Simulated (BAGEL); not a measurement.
**CH3GeNS (Ge(NCS)H3): RI-MP2/6-31G(d) (density fitting with qzvpp-jkfit, spherical functions)**

What is the energy change on altering one bond length of CH3GeNS (Ge(NCS)H3) at RI-MP2/6-31G* (density fitting with qzvpp-jkfit, spherical functions)? 

The calculation is run with BAGEL 1.2.2.

7 further runs of the same task are left out: 7 that didn't finish.

## Step 1: The molecule

The species is CH3GeNS (7 atoms), meant as a singlet with charge 0. As SMILES, `[H][Ge]([H])([H])[N]=C=S`. Geometry: a GFN2-xTB relaxation, a rough one for these elements and not checked as a minimum.

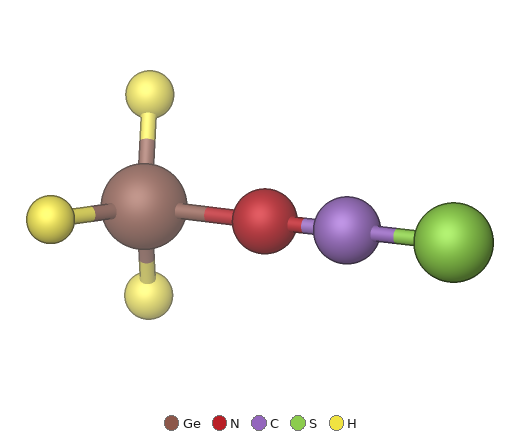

The structure, seen from a chosen angle (germanium brown, nitrogen red, carbon purple, sulfur green, hydrogen yellow).

## Step 2: A single-point energy at RI-MP2/6-31G(d) (density fitting with qzvpp-jkfit, spherical functions)

Contents of job.json:

```json
{ "bagel": [

{
  "title": "molecule",
  "basis": "6-31gs.json",
  "df_basis": "qzvpp-jkfit",
  "angstrom": "true",
  "geometry": [
    { "atom": "Ge", "xyz": [   -0.001770,   -0.001820,   -1.152200 ] },
    { "atom": "N", "xyz": [   -0.012380,    0.016690,    0.631590 ] },
    { "atom": "C", "xyz": [    0.001870,    0.005300,    1.824730 ] },
    { "atom": "S", "xyz": [    0.012550,   -0.006210,    3.376120 ] },
    { "atom": "H", "xyz": [    1.435630,   -0.001150,   -1.553940 ] },
    { "atom": "H", "xyz": [   -0.720090,    1.236480,   -1.572500 ] },
    { "atom": "H", "xyz": [   -0.715810,   -1.249290,   -1.553800 ] }
  ]
},
{ "title": "hf" },
{ "title": "mp2", "ncore": 16 }

]}
```

The basis set 6-31G* is read from a file made from the Basis Set Exchange's data (not shown).

The run is started by

```
$ BAGEL_NUM_THREADS=1 BAGEL job.json > job.out
```

Standard output:

```text
* using 1 threads per process

  ===============================================================
  ===============================================================

  *** Geometry ***

  { "atom" : "Ge", "xyz" : [     -0.003345,     -0.003439,     -2.177342 ] },
  { "atom" : "N", "xyz" : [     -0.023395,      0.031540,      1.193532 ] },
  { "atom" : "C", "xyz" : [      0.003534,      0.010016,      3.448240 ] },
  { "atom" : "S", "xyz" : [      0.023716,     -0.011735,      6.379942 ] },
  { "atom" : "H", "xyz" : [      2.712948,     -0.002173,     -2.936521 ] },
  { "atom" : "H", "xyz" : [     -1.360773,      2.336609,     -2.971594 ] },
  { "atom" : "H", "xyz" : [     -1.352685,     -2.360816,     -2.936256 ] },

  Number of auxiliary basis functions:      600

  Since a DF basis is specified, we compute 2- and 3-index integrals:
    o Being stored without compression. Storage requirement is 0.034 GB

  Number of basis functions:       84
  Number of electrons      :       64

    * METHOD: MOLECULE                             0.37

  *** RHF ***

  === Nuclear Repulsion ===
   279.8247724527

      * DIIS with orbital gradients will be used.

  === RHF iteration (6-31gs.json) ===
      0      -2566.50259461          0.01555340           0.13
      1      -2566.56321598          0.01360917           0.13
      2      -2566.64500256          0.00145075           0.13
      3      -2566.64671963          0.00047365           0.13
      4      -2566.64684015          0.00011699           0.13
      5      -2566.64685125          0.00004062           0.12
      6      -2566.64685357          0.00001715           0.13
      7      -2566.64685400          0.00000397           0.13
      8      -2566.64685401          0.00000198           0.13
      9      -2566.64685401          0.00000052           0.13
     10      -2566.64685401          0.00000026           0.13
     11      -2566.64685401          0.00000005           0.13
     12      -2566.64685401          0.00000002           0.13
     13      -2566.64685401          0.00000001           0.13
     14      -2566.64685401          0.00000000           0.12
    * SCF iteration converged.

    * Permanent dipole moment:
           (   -0.003927,     0.008695,     1.519027) a.u.

    * METHOD: HF                                   2.22

  *** RHF ***

  === Nuclear Repulsion ===
   279.8247724527

      * DIIS with orbital gradients will be used.

  === RHF iteration (6-31gs.json) ===
      0      -2566.64685401          0.00000000           0.12
    * SCF iteration converged.

    * Permanent dipole moment:
           (   -0.003927,     0.008695,     1.519027) a.u.

  === DF-MP2 calculation ===

    * freezing 16 orbitals
    * 3-index integral transformation done
    * assembly done

      MP2 correlation energy:   -0.6464847799      0.06

      MP2 total energy:       -2567.2933387895

    * METHOD: MP2                                  0.33

  ===============================================================
```

It took 3.3 s on 1 thread of Arm Neoverse V2, shared host; peak memory 0.16 GiB.

## Step 3: The distorted shape, same level

Contents of input.json:

```json
{ "bagel" : [

{
  "title" : "molecule",
  "basis" : "6-31gs.json",
  "df_basis" : "qzvpp-jkfit",
  "angstrom" : true,
  "geometry" : [
    { "atom" : "Ge", "xyz" : [      -0.720442,      -0.002155,      -0.951338 ] },
    { "atom" : "N", "xyz" : [      -0.731052,       0.016355,       0.832452 ] },
    { "atom" : "C", "xyz" : [      -0.716802,       0.004965,       2.025592 ] },
    { "atom" : "S", "xyz" : [      -0.706122,      -0.006545,       3.576982 ] },
    { "atom" : "H", "xyz" : [       1.435630,      -0.001150,      -1.553940 ] },
    { "atom" : "H", "xyz" : [      -1.438762,       1.236145,      -1.371638 ] },
    { "atom" : "H", "xyz" : [      -1.434482,      -1.249625,      -1.352938 ] }
  ]
},

{ "title" : "hf", "charge" : 0 },

{ "title" : "mp2", "charge" : 0, "ncore" : 16 }

]}
```

The basis set 6-31G* is read from a file made from the Basis Set Exchange's data (not shown).

The run is started by

```
$ BAGEL_NUM_THREADS=1 BAGEL input.json > input.out
```

Standard output:

```text
* using 1 threads per process

  ===============================================================
  ===============================================================

  *** Geometry ***

  { "atom" : "Ge", "xyz" : [     -1.361438,     -0.004072,     -1.797768 ] },
  { "atom" : "N", "xyz" : [     -1.381488,      0.030906,      1.573106 ] },
  { "atom" : "C", "xyz" : [     -1.354559,      0.009382,      3.827814 ] },
  { "atom" : "S", "xyz" : [     -1.334377,     -0.012368,      6.759516 ] },
  { "atom" : "H", "xyz" : [      2.712948,     -0.002173,     -2.936521 ] },
  { "atom" : "H", "xyz" : [     -2.718866,      2.335976,     -2.592020 ] },
  { "atom" : "H", "xyz" : [     -2.710778,     -2.361449,     -2.556682 ] },

  Number of auxiliary basis functions:      600

  Since a DF basis is specified, we compute 2- and 3-index integrals:
    o Being stored without compression. Storage requirement is 0.034 GB

  Number of basis functions:       84
  Number of electrons      :       64

    * METHOD: MOLECULE                             0.37

  *** RHF ***

  === Nuclear Repulsion ===
   275.4589920913

      * DIIS with orbital gradients will be used.

  === RHF iteration (6-31gs.json) ===
      0      -2566.43039009          0.01533829           0.13
      1      -2566.49246643          0.01328178           0.13
      2      -2566.57045941          0.00143577           0.12
      3      -2566.57222229          0.00051075           0.13
      4      -2566.57237083          0.00011708           0.13
      5      -2566.57238120          0.00003973           0.13
      6      -2566.57238346          0.00001701           0.13
      7      -2566.57238392          0.00000385           0.13
      8      -2566.57238394          0.00000219           0.13
      9      -2566.57238394          0.00000071           0.13
     10      -2566.57238394          0.00000045           0.13
     11      -2566.57238394          0.00000020           0.13
     12      -2566.57238394          0.00000007           0.13
     13      -2566.57238394          0.00000003           0.13
     14      -2566.57238394          0.00000001           0.13
    * SCF iteration converged.

    * Permanent dipole moment:
           (    0.536082,     0.009012,     1.178276) a.u.

    * METHOD: HF                                   2.22

  *** RHF ***

  === Nuclear Repulsion ===
   275.4589920913

      * DIIS with orbital gradients will be used.

  === RHF iteration (6-31gs.json) ===
      0      -2566.57238394          0.00000000           0.13
    * SCF iteration converged.

    * Permanent dipole moment:
           (    0.536082,     0.009012,     1.178277) a.u.

  === DF-MP2 calculation ===

    * freezing 16 orbitals
    * 3-index integral transformation done
    * assembly done

      MP2 correlation energy:   -0.6534735470      0.06

      MP2 total energy:       -2567.2258574899

    * METHOD: MP2                                  0.33

  ===============================================================
```

Wall time 3.3 s (1 thread of Arm Neoverse V2, shared host); peak memory 0.16 GiB.

## Step 4: Results

At RI-MP2/6-31G* (density fitting with qzvpp-jkfit, spherical functions), 16 core orbitals frozen:

| quantity | value |
| --- | --- |
| first shape: total energy | -2567.29334 Eh |
| first shape: correlation energy (16 core orbitals frozen) | -646.5 mEh |
| distorted shape: total energy | -2567.22586 Eh |
| distorted shape: correlation energy (16 core orbitals frozen) | -653.5 mEh |
| energy change with the Ge1–H5 bond stretched from 1.492 to 2.239 Å | 1.836 eV |

**Reading.** One bond (distorted shape) is far stretched, which a spin-restricted single reference describes badly; perturbation theory on it can break down and give far too much correlation. With the Ge1–H5 bond stretched from 1.492 to 2.239 Å the energy rises by 1.84 eV (177 kJ/mol). The first shape isn't relaxed at this level, so the change isn't measured from a minimum. A restricted reference can't describe the breaking bond well at this length.
